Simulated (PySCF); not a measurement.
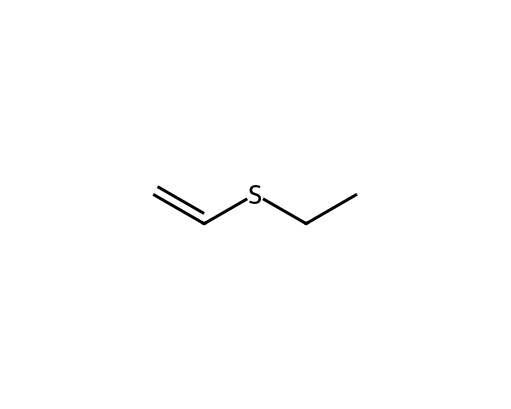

The drawing above gives the connectivity. The geometry was computed by an optimisation with PBE0-D3(BJ)/def2-TZVP. No frequency run is at hand to confirm it as a minimum.

What does the molecule look like in three dimensions?

The molecule is C₄H₈S. SMILES: `C=CSCC`. It has no ring. Among its groups: alkene, thioether. This geometry has C1 symmetry. Coordination: 2 C trigonal planar; 1 S bent; 2 C tetrahedral.

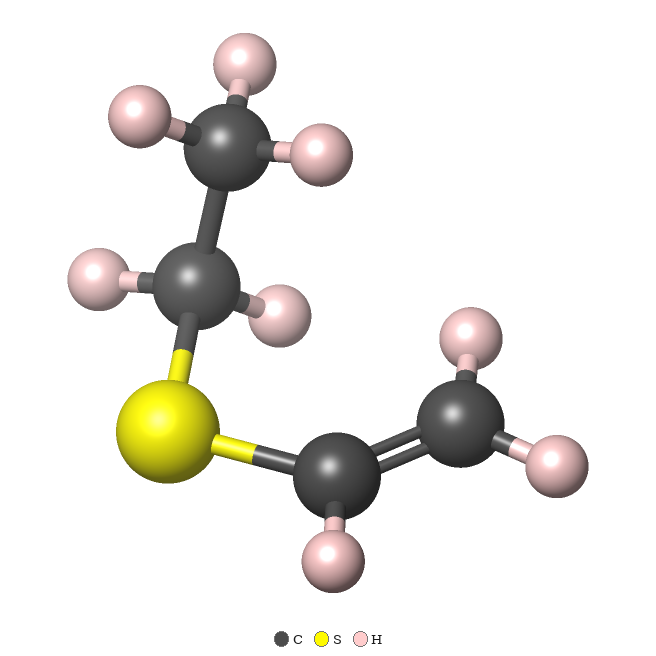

Time and hardware: the PBE0-D3(BJ)/def2-TZVP geometry optimisation behind this (13 atoms in its input) needed 89 s (wall time) on one thread of Intel Xeon 6975P-C, with a peak memory of 1 GiB. The host was shared, so the time is rough.
